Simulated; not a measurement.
**Run report: C2H4FNSi, geometry relaxation (part 1 of 3)**

System: C2H4FNSi.
Method: B3LYP/def2-SVP, RKS.

Figures and captions count atoms from 1; the log counts them from 0 in places.

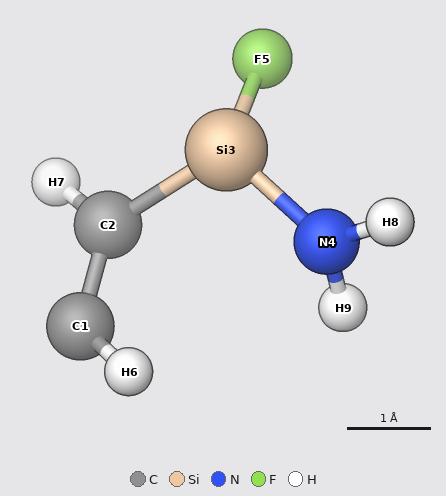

The starting structure (ball-and-stick view, seen at a tilt; atoms are numbered from 1 in the order of the input). Bond lengths as drawn: C–C 1.33 Å, C–H 1.09 Å, C–Si 1.85 Å, F–Si 1.61 Å, H–N 1.01 Å and N–Si 1.70 Å.

## Results in brief

- outcome: converged
- total energy: −522.434309 hartree
- basis functions: 94
- largest force: 0.010 eV/Å
- SCF solution under orbital rotations: stable
- dipole moment: 2.55 D
- hardware: 1 thread of Arm Neoverse V1, 24 GiB of memory available, shared host
- wall time: 4 min
- peak memory: 0.19 GiB

## Input file
```yaml
crystal:
  periodic: [false, false, false]
  atoms:
    - {symbol: C, position_ang: [-0.738300, 1.181200, -0.941900]}
    - {symbol: C, position_ang: [-0.674200, -0.150400, -0.917000]}
    - {symbol: Si, position_ang: [0.666000, -1.076600, -0.046200]}
    - {symbol: "N", position_ang: [1.160300, -0.187000, 1.316700]}
    - {symbol: F, position_ang: [0.086700, -2.544300, 0.286300]}
    - {symbol: H, position_ang: [-0.013900, 1.795400, -0.414600]}
    - {symbol: H, position_ang: [-1.408300, -0.721500, -1.482200]}
    - {symbol: H, position_ang: [2.016600, -0.382500, 1.806100]}
    - {symbol: H, position_ang: [0.500900, 0.322900, 1.884900]}
basis:
  gaussian: {orbitals: def2-SVP}
hamiltonian: {xc: {name: B3LYP}}
relax: {}
```

Command:
```bash
dft run job.yaml --threads 1 --pin off --max-ram 3480MiB --events-out events.jsonl --progress --plain --runs-dir runs
```

## What the program printed
```
The last accepted step is kept in runs//last_step.txt (removed where the run ends without a failure and the disk answers)
Functional definition: B3LYP
  name "B3LYP"
  parameter a0 = 0.2
  parameter ax = 0.72
  parameter ac = 0.81
  exchange = (1 - a0 - ax)*slater_x + ax*b88_x + a0*exact_x
  correlation = (1 - ac)*vwn_rpa_c + ac*lyp_c
1017 factors; integrals over basis functions are off by at most 3.0e-4 eV
mean field evaluation 1: about -14198.0878 eV, gradient 7.8e1 eV
mean field evaluation 2: about -14142.7933 eV, gradient 1.5e2 eV
mean field evaluation 4: about -14203.5509 eV, gradient 5.1e1 eV
mean field evaluation 8: about -14214.5494 eV, gradient 2.3e-1 eV
mean field evaluation 16: about -14214.5633 eV, gradient 1.1e-3 eV
mean field -14214.56329446 eV, -522.3755660945 hartree, gradient 1.2e-5 eV, S^2 0.000000; 0 other end points of the search recorded, 0 dependent functions left out
the calculation of the forces begins
reference -14214.56352227 eV, -522.3755744660 hartree; 23, 23 occupied and 71, 71 virtual orbitals, 1017 factors
relax step   1: F+E_penalty+E_count = -14214.56329446 eV  Δ(F+E_penalty+E_count) = +0.000e0 eV  max|allowed force component| = 2.137e0 eV/Å  Δτ_max = 0.0000 Å  (32 SCF iters, accepted)
these checks for a lower state are left out or cut short: starts, cluster_reference, orbital_swaps, neighbouring_geometries, increment
1017 factors; integrals over basis functions are off by at most 3.2e-4 eV
mean field -14214.79503331 eV, -522.3840823399 hartree, gradient 1.7e-5 eV, S^2 0.000000; 0 other end points of the search recorded, 0 dependent functions left out
[... from here on the field's lines of each further geometry are left out, up to the last ...]
relax step   2: F+E_penalty+E_count = -14214.79503331 eV  Δ(F+E_penalty+E_count) = -2.317e-1 eV  max|allowed force component| = 1.780e0 eV/Å  Δτ_max = 0.1983 Å  (37 SCF iters, accepted)
relax step   3: F+E_penalty+E_count = -14214.89108699 eV  Δ(F+E_penalty+E_count) = -9.605e-2 eV  max|allowed force component| = 1.229e0 eV/Å  Δτ_max = 0.0982 Å  (32 SCF iters, accepted)
relax step   4: F+E_penalty+E_count = -14215.00209710 eV  Δ(F+E_penalty+E_count) = -1.110e-1 eV  max|allowed force component| = 8.149e-1 eV/Å  Δτ_max = 0.1940 Å  (33 SCF iters, accepted)
relax step   5: F+E_penalty+E_count = -14215.04692814 eV  Δ(F+E_penalty+E_count) = -4.483e-2 eV  max|allowed force component| = 5.871e-1 eV/Å  Δτ_max = 0.0920 Å  (33 SCF iters, accepted)
relax step   6: F+E_penalty+E_count = -14215.07971341 eV  Δ(F+E_penalty+E_count) = -3.279e-2 eV  max|allowed force component| = 5.104e-1 eV/Å  Δτ_max = 0.1027 Å  (32 SCF iters, accepted)
relax step   7: F+E_penalty+E_count = -14215.11219754 eV  Δ(F+E_penalty+E_count) = -3.248e-2 eV  max|allowed force component| = 6.377e-1 eV/Å  Δτ_max = 0.1710 Å  (34 SCF iters, accepted)
relax step   8: F+E_penalty+E_count = -14215.15273639 eV  Δ(F+E_penalty+E_count) = -4.054e-2 eV  max|allowed force component| = 7.893e-1 eV/Å  Δτ_max = 0.1581 Å  (32 SCF iters, accepted)
relax step   9: F+E_penalty+E_count = -14215.18966382 eV  Δ(F+E_penalty+E_count) = -3.693e-2 eV  max|allowed force component| = 1.102e0 eV/Å  Δτ_max = 0.1974 Å  (37 SCF iters, accepted)
relax step  10: F+E_penalty+E_count = -14215.27564035 eV  Δ(F+E_penalty+E_count) = -8.598e-2 eV  max|allowed force component| = 9.813e-1 eV/Å  Δτ_max = 0.1668 Å  (33 SCF iters, accepted)
relax step  11: F+E_penalty+E_count = -14215.37085646 eV  Δ(F+E_penalty+E_count) = -9.522e-2 eV  max|allowed force component| = 8.804e-1 eV/Å  Δτ_max = 0.1950 Å  (32 SCF iters, accepted)
relax step  12: F+E_penalty+E_count = -14215.43405697 eV  Δ(F+E_penalty+E_count) = -6.320e-2 eV  max|allowed force component| = 1.289e0 eV/Å  Δτ_max = 0.1934 Å  (31 SCF iters, accepted)
relax step  13: F+E_penalty+E_count = -14215.51743394 eV  Δ(F+E_penalty+E_count) = -8.338e-2 eV  max|allowed force component| = 1.604e0 eV/Å  Δτ_max = 0.1924 Å  (32 SCF iters, accepted)
relax step  14: F+E_penalty+E_count = -14215.75537626 eV  Δ(F+E_penalty+E_count) = -2.379e-1 eV  max|allowed force component| = 1.127e0 eV/Å  Δτ_max = 0.1996 Å  (37 SCF iters, accepted)
relax step  15: F+E_penalty+E_count = -14215.87147777 eV  Δ(F+E_penalty+E_count) = -1.161e-1 eV  max|allowed force component| = 1.238e0 eV/Å  Δτ_max = 0.1948 Å  (31 SCF iters, accepted)
relax step  16: F+E_penalty+E_count = -14215.79154002 eV  Δ(F+E_penalty+E_count) = +7.994e-2 eV  max|allowed force component| = 2.328e0 eV/Å  Δτ_max = 0.2000 Å  (35 SCF iters, rejected (line search))
relax step  17: F+E_penalty+E_count = -14215.97609388 eV  Δ(F+E_penalty+E_count) = -1.046e-1 eV  max|allowed force component| = 2.439e-1 eV/Å  Δτ_max = 0.0994 Å  (30 SCF iters, accepted)
relax step  18: F+E_penalty+E_count = -14215.99199863 eV  Δ(F+E_penalty+E_count) = -1.590e-2 eV  max|allowed force component| = 9.361e-2 eV/Å  Δτ_max = 0.1000 Å  (30 SCF iters, accepted)
relax step  19: F+E_penalty+E_count = -14216.00065669 eV  Δ(F+E_penalty+E_count) = -8.658e-3 eV  max|allowed force component| = 2.145e-1 eV/Å  Δτ_max = 0.1337 Å  (29 SCF iters, accepted)
relax step  20: F+E_penalty+E_count = -14216.00335889 eV  Δ(F+E_penalty+E_count) = -2.702e-3 eV  max|allowed force component| = 7.215e-2 eV/Å  Δτ_max = 0.0587 Å  (31 SCF iters, accepted)
relax step  21: F+E_penalty+E_count = -14216.00430648 eV  Δ(F+E_penalty+E_count) = -9.476e-4 eV  max|allowed force component| = 4.729e-2 eV/Å  Δτ_max = 0.0417 Å  (31 SCF iters, accepted)
relax step  22: F+E_penalty+E_count = -14216.00550825 eV  Δ(F+E_penalty+E_count) = -1.202e-3 eV  max|allowed force component| = 2.639e-1 eV/Å  Δτ_max = 0.1365 Å  (30 SCF iters, accepted)
relax step  23: F+E_penalty+E_count = -14216.00839150 eV  Δ(F+E_penalty+E_count) = -2.883e-3 eV  max|allowed force component| = 3.541e-1 eV/Å  Δτ_max = 0.0591 Å  (31 SCF iters, accepted)
relax step  24: F+E_penalty+E_count = -14216.01483457 eV  Δ(F+E_penalty+E_count) = -6.443e-3 eV  max|allowed force component| = 5.029e-1 eV/Å  Δτ_max = 0.1953 Å  (31 SCF iters, accepted)
relax step  25: F+E_penalty+E_count = -14216.01995402 eV  Δ(F+E_penalty+E_count) = -5.119e-3 eV  max|allowed force component| = 7.688e-1 eV/Å  Δτ_max = 0.1951 Å  (30 SCF iters, accepted)
relax step  26: F+E_penalty+E_count = -14216.03463208 eV  Δ(F+E_penalty+E_count) = -1.468e-2 eV  max|allowed force component| = 7.195e-1 eV/Å  Δτ_max = 0.1497 Å  (30 SCF iters, accepted)
relax step  27: F+E_penalty+E_count = -14216.03917296 eV  Δ(F+E_penalty+E_count) = -4.541e-3 eV  max|allowed force component| = 5.393e-1 eV/Å  Δτ_max = 0.0350 Å  (31 SCF iters, accepted)
relax step  28: F+E_penalty+E_count = -14216.04895175 eV  Δ(F+E_penalty+E_count) = -9.779e-3 eV  max|allowed force component| = 2.724e-1 eV/Å  Δτ_max = 0.1949 Å  (29 SCF iters, accepted)
relax step  29: F+E_penalty+E_count = -14216.05544598 eV  Δ(F+E_penalty+E_count) = -6.494e-3 eV  max|allowed force component| = 3.983e-1 eV/Å  Δτ_max = 0.1952 Å  (29 SCF iters, accepted)
relax step  30: F+E_penalty+E_count = -14216.06487835 eV  Δ(F+E_penalty+E_count) = -9.432e-3 eV  max|allowed force component| = 3.391e-1 eV/Å  Δτ_max = 0.1748 Å  (29 SCF iters, accepted)
relax step  31: F+E_penalty+E_count = -14216.07553126 eV  Δ(F+E_penalty+E_count) = -1.065e-2 eV  max|allowed force component| = 2.665e-1 eV/Å  Δτ_max = 0.1911 Å  (30 SCF iters, accepted)
relax step  32: F+E_penalty+E_count = -14216.08480079 eV  Δ(F+E_penalty+E_count) = -9.270e-3 eV  max|allowed force component| = 4.270e-1 eV/Å  Δτ_max = 0.1904 Å  (30 SCF iters, accepted)
relax step  33: F+E_penalty+E_count = -14216.09616109 eV  Δ(F+E_penalty+E_count) = -1.136e-2 eV  max|allowed force component| = 3.675e-1 eV/Å  Δτ_max = 0.1951 Å  (30 SCF iters, accepted)
relax step  34: F+E_penalty+E_count = -14216.10432146 eV  Δ(F+E_penalty+E_count) = -8.160e-3 eV  max|allowed force component| = 4.405e-1 eV/Å  Δτ_max = 0.1739 Å  (30 SCF iters, accepted)
relax step  35: F+E_penalty+E_count = -14216.11624641 eV  Δ(F+E_penalty+E_count) = -1.192e-2 eV  max|allowed force component| = 4.290e-1 eV/Å  Δτ_max = 0.1435 Å  (30 SCF iters, accepted)
relax step  36: F+E_penalty+E_count = -14216.12452806 eV  Δ(F+E_penalty+E_count) = -8.282e-3 eV  max|allowed force component| = 1.755e-1 eV/Å  Δτ_max = 0.0848 Å  (31 SCF iters, accepted)
relax step  37: F+E_penalty+E_count = -14216.13284499 eV  Δ(F+E_penalty+E_count) = -8.317e-3 eV  max|allowed force component| = 6.771e-2 eV/Å  Δτ_max = 0.1811 Å  (31 SCF iters, accepted)
relax step  38: F+E_penalty+E_count = -14216.13742650 eV  Δ(F+E_penalty+E_count) = -4.582e-3 eV  max|allowed force component| = 1.717e-1 eV/Å  Δτ_max = 0.1083 Å  (31 SCF iters, accepted)
relax step  39: F+E_penalty+E_count = -14216.12487979 eV  Δ(F+E_penalty+E_count) = +1.255e-2 eV  max|allowed force component| = 6.649e-1 eV/Å  Δτ_max = 0.1951 Å  (29 SCF iters, rejected (line search))
relax step  40: F+E_penalty+E_count = -14216.14194966 eV  Δ(F+E_penalty+E_count) = -4.523e-3 eV  max|allowed force component| = 7.353e-2 eV/Å  Δτ_max = 0.0976 Å  (30 SCF iters, accepted)
relax step  41: F+E_penalty+E_count = -14216.14575781 eV  Δ(F+E_penalty+E_count) = -3.808e-3 eV  max|allowed force component| = 1.410e-1 eV/Å  Δτ_max = 0.0977 Å  (30 SCF iters, accepted)
relax step  42: F+E_penalty+E_count = -14216.14672003 eV  Δ(F+E_penalty+E_count) = -9.622e-4 eV  max|allowed force component| = 3.081e-1 eV/Å  Δτ_max = 0.1491 Å  (31 SCF iters, accepted)
relax step  43: F+E_penalty+E_count = -14216.15268238 eV  Δ(F+E_penalty+E_count) = -5.962e-3 eV  max|allowed force component| = 2.126e-1 eV/Å  Δτ_max = 0.1268 Å  (31 SCF iters, accepted)
relax step  44: F+E_penalty+E_count = -14216.14086150 eV  Δ(F+E_penalty+E_count) = +1.182e-2 eV  max|allowed force component| = 1.715e0 eV/Å  Δτ_max = 0.0389 Å  (31 SCF iters, rejected (line search))
relax step  45: F+E_penalty+E_count = -14216.15530148 eV  Δ(F+E_penalty+E_count) = -2.619e-3 eV  max|allowed force component| = 3.873e-2 eV/Å  Δτ_max = 0.0189 Å  (30 SCF iters, accepted)
relax step  46: F+E_penalty+E_count = -14216.15719615 eV  Δ(F+E_penalty+E_count) = -1.895e-3 eV  max|allowed force component| = 3.727e-2 eV/Å  Δτ_max = 0.0721 Å  (31 SCF iters, accepted)
relax step  47: F+E_penalty+E_count = -14216.15759703 eV  Δ(F+E_penalty+E_count) = -4.009e-4 eV  max|allowed force component| = 2.256e-1 eV/Å  Δτ_max = 0.1463 Å  (30 SCF iters, accepted)
relax step  48: F+E_penalty+E_count = -14216.16019253 eV  Δ(F+E_penalty+E_count) = -2.596e-3 eV  max|allowed force component| = 1.052e-1 eV/Å  Δτ_max = 0.0345 Å  (32 SCF iters, accepted)
relax step  49: F+E_penalty+E_count = -14216.16088949 eV  Δ(F+E_penalty+E_count) = -6.970e-4 eV  max|allowed force component| = 5.857e-2 eV/Å  Δτ_max = 0.0463 Å  (30 SCF iters, accepted)
relax step  50: F+E_penalty+E_count = -14216.16140592 eV  Δ(F+E_penalty+E_count) = -5.164e-4 eV  max|allowed force component| = 5.482e-2 eV/Å  Δτ_max = 0.0935 Å  (32 SCF iters, accepted)
relax step  51: F+E_penalty+E_count = -14216.16150002 eV  Δ(F+E_penalty+E_count) = -9.410e-5 eV  max|allowed force component| = 1.432e-2 eV/Å  Δτ_max = 0.0172 Å  (32 SCF iters, accepted)
the calculation of the forces begins
reference -14216.16177757 eV, -522.4343092653 hartree; 23, 23 occupied and 71, 71 virtual orbitals, 1019 factors
relax step  52: F+E_penalty+E_count = -14216.16152471 eV  Δ(F+E_penalty+E_count) = -2.469e-5 eV  max|allowed force component| = 8.235e-3 eV/Å  Δτ_max = 0.0063 Å  (25 SCF iters, accepted)
1019 factors; integrals over basis functions are off by at most 5.1e-4 eV
mean field evaluation 384: about -14184.3253 eV, gradient 1.1e2 eV
```

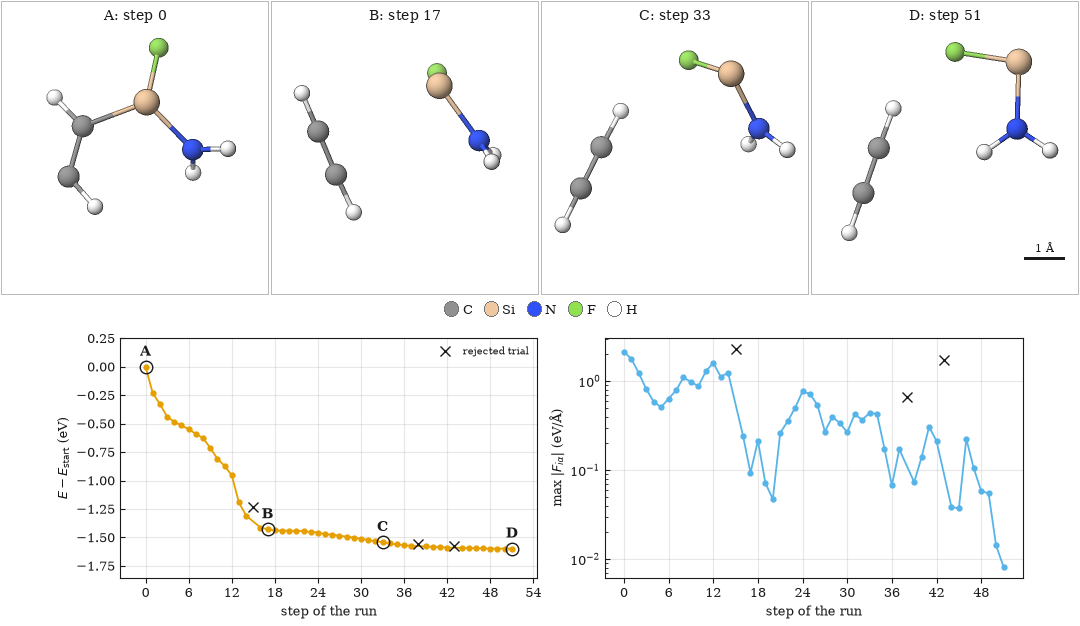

Frames of the relaxation (ball-and-stick view, seen on its broad side) above the curves, on which the letters mark them (the first geometry is step 0 here and step 1 in the log).

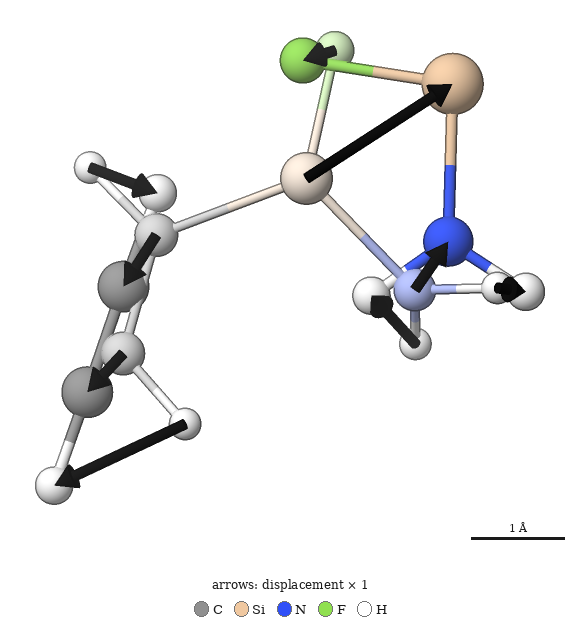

Start (faint) and end (solid) with the displacements as black arrows, at true length (ball-and-stick view, seen on its broad side). The two geometries are laid on each other by the best rigid fit. The energy falls by 1.598 eV in 51 geometry steps. Largest force component: 2.1 eV/Å at the start, 0.0082 eV/Å at the end. The line search rejected the trial steps at points 15, 38, 43 (counted from 0) and went back. The atom that moves furthest after the best rigid fit is Si3 (1.92 Å). By element the largest moves are Si 1.92 Å, H 1.62 Å, C 0.67 Å, N 0.64 Å, F 0.39 Å. Among the contacts that change: C2–Si3 1.847 → 4.202 Å, C1–C2 1.333 → 1.210 Å, Si3–F5 1.613 → 1.666 Å, Si3–N4 1.701 → 1.716 Å. Bonds break: C2–Si3 (1.85 → 4.20 Å). Among the angles that change: C1–C2–H7 118.8° → 178.8°, C2–C1–H6 121.6° → 179.4°, N4–Si3–F5 114.5° → 98.1°. (Atoms are counted from 1 in the order of the input.)

```
mean field -14216.16152471 eV, -522.4342999728 hartree, gradient 1.6e-5 eV, S^2 0.000000; 1 other end points of the search recorded, 0 dependent functions left out
the calculation of the forces begins
reference -14216.16177757 eV, -522.4343092653 hartree; 23, 23 occupied and 71, 71 virtual orbitals, 1019 factors
Total energy: -14216.16177757 eV, -522.4343092653 hartree
Atom 0 at    -1.092415     1.573442    -1.158947 Å, force     0.000237     0.006579     0.000559 eV/Å
Atom 1 at    -0.902052     0.380998    -1.074499 Å, force    -0.004354    -0.008235    -0.004486 eV/Å
Atom 2 at     1.272049    -2.375312     1.235208 Å, force     0.000211    -0.003756    -0.000640 eV/Å
Atom 3 at     1.340723    -0.683877     1.516599 Å, force    -0.000164     0.001511     0.001007 eV/Å
Atom 4 at     0.214033    -2.355559    -0.051381 Å, force    -0.000310     0.000383    -0.000370 eV/Å
Atom 5 at    -1.268552     2.629850    -1.242817 Å, force     0.000635     0.002727     0.000716 eV/Å
Atom 6 at    -0.718419    -0.677654    -0.980985 Å, force     0.003504    -0.001715     0.003159 eV/Å
Atom 7 at     1.911638    -0.286958     2.259144 Å, force     0.000497     0.000706     0.000293 eV/Å
Atom 8 at     0.838796     0.032269     0.989777 Å, force    -0.000256     0.001800    -0.000240 eV/Å
Dipole moment:     0.197005     0.401501     0.287398 e Å
```

## Trajectory as extended XYZ (Å, eV, eV/Å), 52 frames, from step=1 to step=52
```
9
Properties=species:S:1:pos:R:3:forces:R:3 step=1 energy=-14214.56329
C    -0.7383    1.1812   -0.9419   -0.0578  -1.7413   1.5584
C    -0.6742   -0.1504   -0.9170   -0.9353   2.1367  -1.7449
Si    0.6660   -1.0766   -0.0462    0.0472   0.3134  -0.1669
N     1.1603   -0.1870    1.3167    0.2545   0.0199   0.0538
F     0.0867   -2.5443    0.2863   -0.0811  -0.9743   0.4759
H    -0.0139    1.7954   -0.4146    0.5206   0.7539  -0.4178
H    -1.4083   -0.7215   -1.4822    0.1036  -0.6786  -0.2555
H     2.0166   -0.3825    1.8061    0.3434  -0.1166   0.3115
H     0.5009    0.3229    1.8849   -0.1950   0.2869   0.1855
9
Properties=species:S:1:pos:R:3:forces:R:3 step=2 energy=-14214.79503
C    -0.8409    1.1754   -0.7723    1.7797  -1.0503   0.1443
C    -0.6543   -0.1399   -1.0064   -0.8783   1.7588   0.0494
Si    0.6422   -1.0779   -0.0383   -0.0893   0.4161  -0.5620
N     1.1638   -0.1873    1.3248    0.0403   0.0433   0.0893
F     0.0979   -2.5675    0.3127   -0.0501  -0.4639   0.3252
H     0.0563    1.8227   -0.4999   -1.0391  -0.3702  -0.1105
H    -1.4005   -0.7377   -1.5403    0.1677  -0.3662  -0.0781
H     2.0194   -0.3993    1.8230    0.0552  -0.0769   0.0939
H     0.5119    0.3487    1.8888    0.0141   0.1093   0.0487
```
